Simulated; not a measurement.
# Al: single-point calculation (part 2 of 2)

The same run, continued: Al (slab, 2 atoms in the cell); DFT, LDA, all-electron LAPW, no spin polarisation; 9×7×1 k-mesh, tetrahedron_uncorrected. The run did not end well. The settings are looser than a standard set-up, so the numbers are not reference values.

Geometry of the input (Å; fractional positions):
```
2.8165  0.0000  0.0000
0.0000  3.9832  0.0000
0.0000  0.0000  17.4083
Al 0.2500  0.2500  0.4596
Al 0.7500  0.7500  0.5404
```

The program's output, continued
```
SCF iter  51: F=—  HF=-13164.060506 eV  |F-HF|=—  |Δ(HF+E_count)|=   8.50e-9  Δρ=1.68e-5  dr2=6.03e-7  ethr=2.14e-9  p=0.000 e·Å  D=1.79e-9 V/Å  ΔV_dip=-0.00 eV  dr2_dipole=1.38e-16  V_vac-E_F(+/−)=4.22/4.22 eV  ⟨swp⟩=2.0  Hψ=1408  notcnv=0  κ⁻¹=9.6e-14(r=7)
SCF iter  52: F=—  HF=-13164.060506 eV  |F-HF|=—  |Δ(HF+E_count)|=   2.11e-8  Δρ=1.57e-5  dr2=5.28e-7  ethr=2.14e-9  p=0.000 e·Å  D=4.86e-12 V/Å  ΔV_dip=-0.00 eV  dr2_dipole=7.03e-20  V_vac-E_F(+/−)=4.22/4.22 eV  ⟨swp⟩=2.0  Hψ=1408  notcnv=0  κ⁻¹=9.5e-12(r=7)
SCF iter  53: F=—  HF=-13164.060506 eV  |F-HF|=—  |Δ(HF+E_count)|=   1.54e-8  Δρ=1.49e-5  dr2=4.74e-7  ethr=2.14e-9  p=-0.000 e·Å  D=-1.32e-11 V/Å  ΔV_dip=0.00 eV  dr2_dipole=1.84e-20  V_vac-E_F(+/−)=4.22/4.22 eV  ⟨swp⟩=2.0  Hψ=1408  notcnv=0  κ⁻¹=3.1e-13(r=8)
SCF iter  54: F=—  HF=-13164.060506 eV  |F-HF|=—  |Δ(HF+E_count)|=  8.37e-11  Δρ=1.49e-5  dr2=4.75e-7  ethr=2.14e-9  p=-0.000 e·Å  D=-2.81e-11 V/Å  ΔV_dip=0.00 eV  dr2_dipole=7.62e-21  V_vac-E_F(+/−)=4.22/4.22 eV  ⟨swp⟩=2.0  Hψ=1408  notcnv=0  κ⁻¹=4.7e-12(r=8)
SCF iter  55: F=—  HF=-13164.060506 eV  |F-HF|=—  |Δ(HF+E_count)|=  2.20e-10  Δρ=1.49e-5  dr2=4.74e-7  ethr=2.14e-9  p=-0.000 e·Å  D=-5.62e-11 V/Å  ΔV_dip=0.00 eV  dr2_dipole=3.37e-21  V_vac-E_F(+/−)=4.22/4.22 eV  ⟨swp⟩=2.0  Hψ=1408  notcnv=0  κ⁻¹=3.0e-13(r=8)
SCF iter  56: F=—  HF=-13164.060506 eV  |F-HF|=—  |Δ(HF+E_count)|=  2.71e-10  Δρ=1.49e-5  dr2=4.73e-7  ethr=2.14e-9  p=-0.000 e·Å  D=-4.21e-11 V/Å  ΔV_dip=0.00 eV  dr2_dipole=1.30e-20  V_vac-E_F(+/−)=4.22/4.22 eV  ⟨swp⟩=2.0  Hψ=1403  notcnv=0  κ⁻¹=2.5e-13(r=8)
SCF iter  57: F=—  HF=-13164.060506 eV  |F-HF|=—  |Δ(HF+E_count)|=   3.06e-9  Δρ=1.50e-5  dr2=4.84e-7  ethr=2.14e-9  p=0.000 e·Å  D=1.50e-11 V/Å  ΔV_dip=-0.00 eV  dr2_dipole=1.88e-20  V_vac-E_F(+/−)=4.22/4.22 eV  ⟨swp⟩=2.0  Hψ=1408  notcnv=0  κ⁻¹=2.1e-13(r=8)
SCF iter  58: F=—  HF=-13164.060506 eV  |F-HF|=—  |Δ(HF+E_count)|=   2.28e-9  Δρ=1.49e-5  dr2=4.76e-7  ethr=2.14e-9  p=-0.000 e·Å  D=-7.00e-11 V/Å  ΔV_dip=0.00 eV  dr2_dipole=1.78e-19  V_vac-E_F(+/−)=4.22/4.22 eV  ⟨swp⟩=2.0  Hψ=1408  notcnv=0  κ⁻¹=9.3e-13(r=8)
SCF iter  59: F=—  HF=-13164.060506 eV  |F-HF|=—  |Δ(HF+E_count)|=  6.73e-11  Δρ=1.49e-5  dr2=4.76e-7  ethr=2.14e-9  p=-0.000 e·Å  D=-1.50e-11 V/Å  ΔV_dip=0.00 eV  dr2_dipole=1.03e-22  V_vac-E_F(+/−)=4.22/4.22 eV  ⟨swp⟩=2.0  Hψ=1408  notcnv=0  κ⁻¹=3.5e-13(r=8)
SCF iter  60: F=—  HF=-13164.060506 eV  |F-HF|=—  |Δ(HF+E_count)|=   1.14e-9  Δρ=1.48e-5  dr2=4.72e-7  ethr=2.14e-9  p=0.000 e·Å  D=8.36e-11 V/Å  ΔV_dip=-0.00 eV  dr2_dipole=3.38e-19  V_vac-E_F(+/−)=4.22/4.22 eV  ⟨swp⟩=2.0  Hψ=1408  notcnv=0  κ⁻¹=1.8e-13(r=8)
SCF iter  61: F=—  HF=-13164.060506 eV  |F-HF|=—  |Δ(HF+E_count)|=   4.26e-9  Δρ=1.48e-5  dr2=4.71e-7  ethr=2.14e-9  p=0.000 e·Å  D=8.92e-11 V/Å  ΔV_dip=-0.00 eV  dr2_dipole=3.83e-19  V_vac-E_F(+/−)=4.22/4.22 eV  ⟨swp⟩=2.0  Hψ=1408  notcnv=0  κ⁻¹=1.8e-13(r=8)
SCF iter  62: F=—  HF=-13164.060506 eV  |F-HF|=—  |Δ(HF+E_count)|=   3.65e-9  Δρ=1.49e-5  dr2=4.74e-7  ethr=2.14e-9  p=0.000 e·Å  D=1.25e-10 V/Å  ΔV_dip=-0.00 eV  dr2_dipole=7.62e-19  V_vac-E_F(+/−)=4.22/4.22 eV  ⟨swp⟩=2.0  Hψ=1408  notcnv=0  κ⁻¹=3.4e-14(r=8)
SCF iter  63: F=—  HF=-13164.060506 eV  |F-HF|=—  |Δ(HF+E_count)|=  1.22e-10  Δρ=1.49e-5  dr2=4.74e-7  ethr=2.14e-9  p=-0.000 e·Å  D=-6.00e-11 V/Å  ΔV_dip=0.00 eV  dr2_dipole=1.60e-19  V_vac-E_F(+/−)=4.22/4.22 eV  ⟨swp⟩=2.0  Hψ=1408  notcnv=0  κ⁻¹=1.4e-14(r=8)
SCF iter  64: F=—  HF=-13164.060506 eV  |F-HF|=—  |Δ(HF+E_count)|=  7.88e-10  Δρ=1.49e-5  dr2=4.77e-7  ethr=2.14e-9  p=0.000 e·Å  D=1.25e-11 V/Å  ΔV_dip=-0.00 eV  dr2_dipole=4.76e-21  V_vac-E_F(+/−)=4.22/4.22 eV  ⟨swp⟩=2.0  Hψ=1408  notcnv=0  κ⁻¹=2.2e-14(r=8)
SCF iter  65: F=—  HF=-13164.060506 eV  |F-HF|=—  |Δ(HF+E_count)|=  7.71e-10  Δρ=1.50e-5  dr2=4.80e-7  ethr=2.14e-9  p=-0.000 e·Å  D=-8.57e-12 V/Å  ΔV_dip=0.00 eV  dr2_dipole=2.19e-21  V_vac-E_F(+/−)=4.22/4.22 eV  ⟨swp⟩=2.0  Hψ=1408  notcnv=0  κ⁻¹=1.5e-14(r=8)
SCF iter  66: F=—  HF=-13164.060506 eV  |F-HF|=—  |Δ(HF+E_count)|=  3.44e-10  Δρ=1.50e-5  dr2=4.79e-7  ethr=2.14e-9  p=0.000 e·Å  D=1.89e-12 V/Å  ΔV_dip=-0.00 eV  dr2_dipole=2.81e-24  V_vac-E_F(+/−)=4.22/4.22 eV  ⟨swp⟩=2.0  Hψ=1404  notcnv=0  κ⁻¹=2.4e-14(r=7)
SCF iter  67: F=—  HF=-13164.060506 eV  |F-HF|=—  |Δ(HF+E_count)|=   1.67e-9  Δρ=1.49e-5  dr2=4.73e-7  ethr=2.14e-9  p=-0.000 e·Å  D=-1.10e-11 V/Å  ΔV_dip=0.00 eV  dr2_dipole=1.60e-20  V_vac-E_F(+/−)=4.22/4.22 eV  ⟨swp⟩=2.0  Hψ=1408  notcnv=0  κ⁻¹=2.4e-14(r=7)
SCF iter  68: F=—  HF=-13164.060506 eV  |F-HF|=—  |Δ(HF+E_count)|=  1.47e-10  Δρ=1.49e-5  dr2=4.73e-7  ethr=2.14e-9  p=-0.000 e·Å  D=-1.62e-11 V/Å  ΔV_dip=0.00 eV  dr2_dipole=2.61e-20  V_vac-E_F(+/−)=4.22/4.22 eV  ⟨swp⟩=2.0  Hψ=1408  notcnv=0  κ⁻¹=1.0e-14(r=8)
SCF iter  69: F=—  HF=-13164.060506 eV  |F-HF|=—  |Δ(HF+E_count)|=  3.44e-10  Δρ=1.48e-5  dr2=4.72e-7  ethr=2.14e-9  p=0.000 e·Å  D=1.05e-11 V/Å  ΔV_dip=-0.00 eV  dr2_dipole=5.34e-22  V_vac-E_F(+/−)=4.22/4.22 eV  ⟨swp⟩=2.0  Hψ=1408  notcnv=0  κ⁻¹=7.6e-15(r=8)
SCF iter  70: F=—  HF=-13164.060506 eV  |F-HF|=—  |Δ(HF+E_count)|=   1.84e-9  Δρ=1.50e-5  dr2=4.79e-7  ethr=2.14e-9  p=0.000 e·Å  D=2.40e-11 V/Å  ΔV_dip=-0.00 eV  dr2_dipole=2.59e-20  V_vac-E_F(+/−)=4.22/4.22 eV  ⟨swp⟩=2.0  Hψ=1408  notcnv=0  κ⁻¹=7.6e-15(r=8)
SCF iter  71: F=—  HF=-13164.060506 eV  |F-HF|=—  |Δ(HF+E_count)|=  4.55e-10  Δρ=1.50e-5  dr2=4.80e-7  ethr=2.14e-9  p=0.000 e·Å  D=1.41e-11 V/Å  ΔV_dip=-0.00 eV  dr2_dipole=9.54e-21  V_vac-E_F(+/−)=4.22/4.22 eV  ⟨swp⟩=2.0  Hψ=1408  notcnv=0  κ⁻¹=5.8e-15(r=8)
SCF iter  72: F=—  HF=-13164.060506 eV  |F-HF|=—  |Δ(HF+E_count)|=   1.02e-9  Δρ=1.50e-5  dr2=4.84e-7  ethr=2.14e-9  p=0.000 e·Å  D=4.68e-12 V/Å  ΔV_dip=-0.00 eV  dr2_dipole=4.84e-22  V_vac-E_F(+/−)=4.22/4.22 eV  ⟨swp⟩=2.0  Hψ=1408  notcnv=0  κ⁻¹=5.0e-15(r=8)
SCF iter  73: F=—  HF=-13164.060506 eV  |F-HF|=—  |Δ(HF+E_count)|=  3.20e-10  Δρ=1.50e-5  dr2=4.83e-7  ethr=2.14e-9  p=-0.000 e·Å  D=-8.28e-11 V/Å  ΔV_dip=0.00 eV  dr2_dipole=2.72e-19  V_vac-E_F(+/−)=4.22/4.22 eV  ⟨swp⟩=2.0  Hψ=1388  notcnv=0  κ⁻¹=1.3e-14(r=8)
SCF iter  74: F=—  HF=-13164.060506 eV  |F-HF|=—  |Δ(HF+E_count)|=  1.06e-10  Δρ=1.50e-5  dr2=4.82e-7  ethr=2.14e-9  p=0.000 e·Å  D=3.81e-11 V/Å  ΔV_dip=-0.00 eV  dr2_dipole=6.68e-20  V_vac-E_F(+/−)=4.22/4.22 eV  ⟨swp⟩=2.0  Hψ=1381  notcnv=0  κ⁻¹=4.1e-14(r=8)
SCF iter  75: F=—  HF=-13164.060506 eV  |F-HF|=—  |Δ(HF+E_count)|=   1.76e-9  Δρ=1.49e-5  dr2=4.76e-7  ethr=2.14e-9  p=-0.000 e·Å  D=-3.62e-11 V/Å  ΔV_dip=0.00 eV  dr2_dipole=4.93e-20  V_vac-E_F(+/−)=4.22/4.22 eV  ⟨swp⟩=2.0  Hψ=1408  notcnv=0  κ⁻¹=4.1e-14(r=8)
SCF iter  76: F=—  HF=-13164.060506 eV  |F-HF|=—  |Δ(HF+E_count)|=  9.17e-10  Δρ=1.49e-5  dr2=4.73e-7  ethr=2.14e-9  p=-0.000 e·Å  D=-1.24e-12 V/Å  ΔV_dip=0.00 eV  dr2_dipole=2.56e-22  V_vac-E_F(+/−)=4.22/4.22 eV  ⟨swp⟩=2.0  Hψ=1408  notcnv=0  κ⁻¹=4.3e-14(r=8)
SCF iter  77: F=—  HF=-13164.060506 eV  |F-HF|=—  |Δ(HF+E_count)|=  1.02e-10  Δρ=1.49e-5  dr2=4.72e-7  ethr=2.14e-9  p=-0.000 e·Å  D=-4.13e-12 V/Å  ΔV_dip=0.00 eV  dr2_dipole=1.26e-22  V_vac-E_F(+/−)=4.22/4.22 eV  ⟨swp⟩=2.0  Hψ=1408  notcnv=0  κ⁻¹=1.3e-14(r=8)
SCF iter  78: F=—  HF=-13164.060506 eV  |F-HF|=—  |Δ(HF+E_count)|=  3.24e-10  Δρ=1.49e-5  dr2=4.73e-7  ethr=2.14e-9  p=-0.000 e·Å  D=-2.58e-12 V/Å  ΔV_dip=0.00 eV  dr2_dipole=2.95e-24  V_vac-E_F(+/−)=4.22/4.22 eV  ⟨swp⟩=2.0  Hψ=1408  notcnv=0  κ⁻¹=2.1e-14(r=8)
SCF iter  79: F=—  HF=-13164.060506 eV  |F-HF|=—  |Δ(HF+E_count)|=  2.27e-10  Δρ=1.49e-5  dr2=4.73e-7  ethr=2.14e-9  p=-0.000 e·Å  D=-8.66e-12 V/Å  ΔV_dip=0.00 eV  dr2_dipole=1.93e-21  V_vac-E_F(+/−)=4.22/4.22 eV  ⟨swp⟩=2.0  Hψ=1348  notcnv=0  κ⁻¹=2.8e-15(r=8)
SCF iter  80: F=—  HF=-13164.060506 eV  |F-HF|=—  |Δ(HF+E_count)|=  2.18e-11  Δρ=1.49e-5  dr2=4.73e-7  ethr=2.14e-9  p=-0.000 e·Å  D=-3.48e-12 V/Å  ΔV_dip=0.00 eV  dr2_dipole=9.66e-23  V_vac-E_F(+/−)=4.22/4.22 eV  ⟨swp⟩=2.0  Hψ=1152  notcnv=0  κ⁻¹=4.7e-15(r=8)
SCF iter  81: F=—  HF=-13164.060506 eV  |F-HF|=—  |Δ(HF+E_count)|=  1.20e-10  Δρ=1.48e-5  dr2=4.71e-7  ethr=2.14e-9  p=0.000 e·Å  D=7.17e-13 V/Å  ΔV_dip=-0.00 eV  dr2_dipole=1.57e-22  V_vac-E_F(+/−)=4.22/4.22 eV  ⟨swp⟩=2.0  Hψ=1408  notcnv=0  κ⁻¹=1.0e-14(r=7)
SCF iter  82: F=—  HF=-13164.060506 eV  |F-HF|=—  |Δ(HF+E_count)|=  4.09e-10  Δρ=1.48e-5  dr2=4.71e-7  ethr=2.14e-9  p=-0.000 e·Å  D=-3.48e-13 V/Å  ΔV_dip=0.00 eV  dr2_dipole=1.65e-23  V_vac-E_F(+/−)=4.22/4.22 eV  ⟨swp⟩=2.0  Hψ=1153  notcnv=0  κ⁻¹=3.8e-15(r=7)
SCF iter  83: F=—  HF=-13164.060506 eV  |F-HF|=—  |Δ(HF+E_count)|=  5.98e-10  Δρ=1.49e-5  dr2=4.73e-7  ethr=2.14e-9  p=0.000 e·Å  D=1.55e-11 V/Å  ΔV_dip=-0.00 eV  dr2_dipole=1.18e-20  V_vac-E_F(+/−)=4.22/4.22 eV  ⟨swp⟩=2.0  Hψ=1408  notcnv=0  κ⁻¹=2.8e-15(r=7)
SCF iter  84: F=—  HF=-13164.060506 eV  |F-HF|=—  |Δ(HF+E_count)|=  3.86e-10  Δρ=1.49e-5  dr2=4.74e-7  ethr=2.14e-9  p=-0.000 e·Å  D=-2.07e-11 V/Å  ΔV_dip=0.00 eV  dr2_dipole=1.97e-20  V_vac-E_F(+/−)=4.22/4.22 eV  ⟨swp⟩=2.0  Hψ=1408  notcnv=0  κ⁻¹=1.8e-15(r=8)
SCF iter  85: F=—  HF=-13164.060506 eV  |F-HF|=—  |Δ(HF+E_count)|=  1.46e-11  Δρ=1.49e-5  dr2=4.74e-7  ethr=2.14e-9  p=-0.000 e·Å  D=-1.85e-11 V/Å  ΔV_dip=0.00 eV  dr2_dipole=1.56e-20  V_vac-E_F(+/−)=4.22/4.22 eV  ⟨swp⟩=2.0  Hψ=1179  notcnv=0  κ⁻¹=2.5e-15(r=8)
SCF iter  86: F=—  HF=-13164.060506 eV  |F-HF|=—  |Δ(HF+E_count)|=  9.28e-11  Δρ=1.49e-5  dr2=4.74e-7  ethr=2.14e-9  p=-0.000 e·Å  D=-1.52e-11 V/Å  ΔV_dip=0.00 eV  dr2_dipole=1.08e-20  V_vac-E_F(+/−)=4.22/4.22 eV  ⟨swp⟩=2.0  Hψ=1152  notcnv=0  κ⁻¹=2.5e-15(r=8)
SCF iter  87: F=—  HF=-13164.060506 eV  |F-HF|=—  |Δ(HF+E_count)|=   1.07e-9  Δρ=1.49e-5  dr2=4.77e-7  ethr=2.14e-9  p=0.000 e·Å  D=1.29e-11 V/Å  ΔV_dip=-0.00 eV  dr2_dipole=5.89e-21  V_vac-E_F(+/−)=4.22/4.22 eV  ⟨swp⟩=2.0  Hψ=1408  notcnv=0  κ⁻¹=7.5e-15(r=7)
SCF iter  88: F=—  HF=-13164.060506 eV  |F-HF|=—  |Δ(HF+E_count)|=   1.37e-9  Δρ=1.49e-5  dr2=4.73e-7  ethr=2.14e-9  p=0.000 e·Å  D=5.64e-13 V/Å  ΔV_dip=-0.00 eV  dr2_dipole=2.84e-22  V_vac-E_F(+/−)=4.22/4.22 eV  ⟨swp⟩=2.0  Hψ=1408  notcnv=0  κ⁻¹=5.7e-15(r=7)
SCF iter  89: F=—  HF=-13164.060506 eV  |F-HF|=—  |Δ(HF+E_count)|=   1.30e-9  Δρ=1.49e-5  dr2=4.77e-7  ethr=2.14e-9  p=0.000 e·Å  D=2.06e-11 V/Å  ΔV_dip=-0.00 eV  dr2_dipole=3.10e-20  V_vac-E_F(+/−)=4.22/4.22 eV  ⟨swp⟩=2.0  Hψ=1408  notcnv=0  κ⁻¹=4.4e-15(r=8)
SCF iter  90: F=—  HF=-13164.060506 eV  |F-HF|=—  |Δ(HF+E_count)|=   1.38e-9  Δρ=1.49e-5  dr2=4.72e-7  ethr=2.14e-9  p=0.000 e·Å  D=9.33e-13 V/Å  ΔV_dip=-0.00 eV  dr2_dipole=1.06e-22  V_vac-E_F(+/−)=4.22/4.22 eV  ⟨swp⟩=2.0  Hψ=1408  notcnv=0  κ⁻¹=1.1e-14(r=7)
SCF iter  91: F=—  HF=-13164.060506 eV  |F-HF|=—  |Δ(HF+E_count)|=  6.48e-10  Δρ=1.49e-5  dr2=4.75e-7  ethr=2.14e-9  p=-0.000 e·Å  D=-9.76e-13 V/Å  ΔV_dip=0.00 eV  dr2_dipole=5.52e-23  V_vac-E_F(+/−)=4.22/4.22 eV  ⟨swp⟩=2.0  Hψ=1408  notcnv=0  κ⁻¹=2.4e-15(r=8)
SCF iter  92: F=—  HF=-13164.060506 eV  |F-HF|=—  |Δ(HF+E_count)|=  6.82e-10  Δρ=1.49e-5  dr2=4.77e-7  ethr=2.14e-9  p=-0.000 e·Å  D=-6.69e-12 V/Å  ΔV_dip=0.00 eV  dr2_dipole=1.20e-22  V_vac-E_F(+/−)=4.22/4.22 eV  ⟨swp⟩=2.0  Hψ=1408  notcnv=0  κ⁻¹=3.3e-15(r=7)
SCF iter  93: F=—  HF=-13164.060506 eV  |F-HF|=—  |Δ(HF+E_count)|=  9.24e-10  Δρ=1.49e-5  dr2=4.74e-7  ethr=2.14e-9  p=0.000 e·Å  D=7.65e-11 V/Å  ΔV_dip=-0.00 eV  dr2_dipole=2.92e-19  V_vac-E_F(+/−)=4.22/4.22 eV  ⟨swp⟩=2.0  Hψ=1408  notcnv=0  κ⁻¹=3.9e-15(r=7)
SCF iter  94: F=—  HF=-13164.060506 eV  |F-HF|=—  |Δ(HF+E_count)|=  2.49e-10  Δρ=1.49e-5  dr2=4.75e-7  ethr=2.14e-9  p=0.000 e·Å  D=9.23e-13 V/Å  ΔV_dip=-0.00 eV  dr2_dipole=1.19e-21  V_vac-E_F(+/−)=4.22/4.22 eV  ⟨swp⟩=2.0  Hψ=1399  notcnv=0  κ⁻¹=1.8e-15(r=8)
SCF iter  95: F=—  HF=-13164.060506 eV  |F-HF|=—  |Δ(HF+E_count)|=  6.48e-10  Δρ=1.49e-5  dr2=4.72e-7  ethr=2.14e-9  p=-0.000 e·Å  D=-3.15e-11 V/Å  ΔV_dip=0.00 eV  dr2_dipole=3.90e-20  V_vac-E_F(+/−)=4.22/4.22 eV  ⟨swp⟩=2.0  Hψ=1408  notcnv=0  κ⁻¹=5.3e-15(r=8)
SCF iter  96: F=—  HF=-13164.060506 eV  |F-HF|=—  |Δ(HF+E_count)|=   1.67e-9  Δρ=1.50e-5  dr2=4.78e-7  ethr=2.14e-9  p=0.000 e·Å  D=2.85e-12 V/Å  ΔV_dip=-0.00 eV  dr2_dipole=2.18e-22  V_vac-E_F(+/−)=4.22/4.22 eV  ⟨swp⟩=2.0  Hψ=1408  notcnv=0  κ⁻¹=1.0e-14(r=8)
SCF iter  97: F=—  HF=-13164.060506 eV  |F-HF|=—  |Δ(HF+E_count)|=  1.89e-10  Δρ=1.50e-5  dr2=4.79e-7  ethr=2.14e-9  p=-0.000 e·Å  D=-9.15e-13 V/Å  ΔV_dip=0.00 eV  dr2_dipole=6.91e-23  V_vac-E_F(+/−)=4.22/4.22 eV  ⟨swp⟩=2.0  Hψ=1408  notcnv=0  κ⁻¹=6.4e-15(r=8)
SCF iter  98: F=—  HF=-13164.060506 eV  |F-HF|=—  |Δ(HF+E_count)|=  1.51e-10  Δρ=1.50e-5  dr2=4.78e-7  ethr=2.14e-9  p=-0.000 e·Å  D=-1.26e-12 V/Å  ΔV_dip=0.00 eV  dr2_dipole=1.86e-22  V_vac-E_F(+/−)=4.22/4.22 eV  ⟨swp⟩=2.0  Hψ=1346  notcnv=0  κ⁻¹=2.0e-15(r=8)
SCF iter  99: F=—  HF=-13164.060506 eV  |F-HF|=—  |Δ(HF+E_count)|=  8.28e-10  Δρ=1.49e-5  dr2=4.76e-7  ethr=2.14e-9  p=0.000 e·Å  D=2.45e-11 V/Å  ΔV_dip=-0.00 eV  dr2_dipole=2.42e-20  V_vac-E_F(+/−)=4.22/4.22 eV  ⟨swp⟩=2.0  Hψ=1408  notcnv=0  κ⁻¹=8.5e-15(r=8)
SCF iter 100: F=—  HF=-13164.060506 eV  |F-HF|=—  |Δ(HF+E_count)|=  8.37e-11  Δρ=1.49e-5  dr2=4.76e-7  ethr=2.14e-9  p=0.000 e·Å  D=5.71e-12 V/Å  ΔV_dip=-0.00 eV  dr2_dipole=1.08e-21  V_vac-E_F(+/−)=4.22/4.22 eV  ⟨swp⟩=2.0  Hψ=1217  notcnv=0  κ⁻¹=4.1e-15(r=8)
```

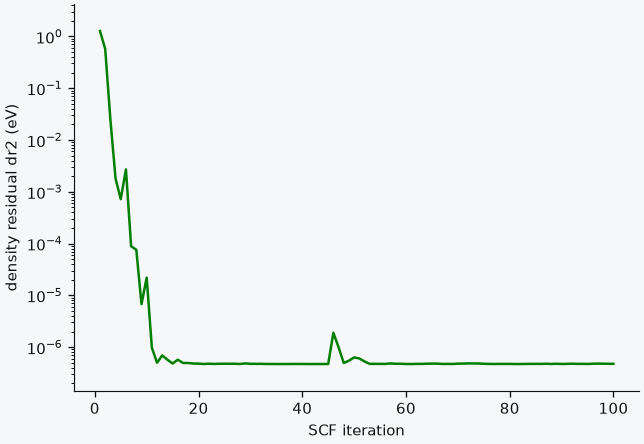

Fig. 1: Convergence of the self-consistent field: density residual dr2 against the SCF iteration. The residual stalls near 5 × 10⁻⁷ and no longer falls.

```
Error: did not converge after 100 iterations: dr2 = 4.76e-7 (threshold 1.00e-7), under the density mixer `broyden`, which `scf.mixing.algorithm: auto` chose by the deck's other keys (type `scf.mixing.algorithm: broyden` to keep it); raise `scf.max_iter`, which need not help a stalled SCF, or adjust the mixing (`scf.mixing`) or, under a smearing, its width (`scf.occupations.width`, in either direction: another width is another result); dr2 rose on two iterations running: first take a smaller step (the input reference at `scf.mixing.beta` says which key acts on this run); if it still does not converge, try `scf.mixing.restart: {on_increase: {damp_beta: false}}`, which clears the mixer's history after two rises (`auto`, the default, and `never` keep it); at another step of the mixing, smaller or larger, or under a restart policy an SCF can converge to a state of higher free energy: the input reference at `scf.mixing.restart` says how to compare two converged runs — the other mixer that `auto` picks from is left to try (`scf.mixing.algorithm: msr1`); it can need more iterations, either can converge an SCF that the other leaves open, and the two can end on different states; the input reference at `scf.mixing.algorithm` says more, and from which start to try it
```

What the run reported

| quantity | value |
| --- | --- |
| outcome | not converged |
| hardware | 1 thread of Arm Neoverse V2, 128 GiB of memory available, shared host |
| wall time | 77 s |
| peak memory | 0.23 GiB |

What went wrong

Settings noted for this run: scf.occupations.width = null, scf.occupations.method = "tetrahedron_uncorrected", kpoints.mp_grid.grid = [9, 7, 1], crystal.symmetry = {"detect": false}. The run did not converge: “did not converge after 100 iterations: dr2 = 4.76e-7 (threshold 1.00e-7), under the density mixer `broyden`, which `scf.mixing.algorithm: auto` chose by the deck's other keys (type `scf.mixing.algorithm: broyden` to keep it) …” Its last values aren't those of a finished run.
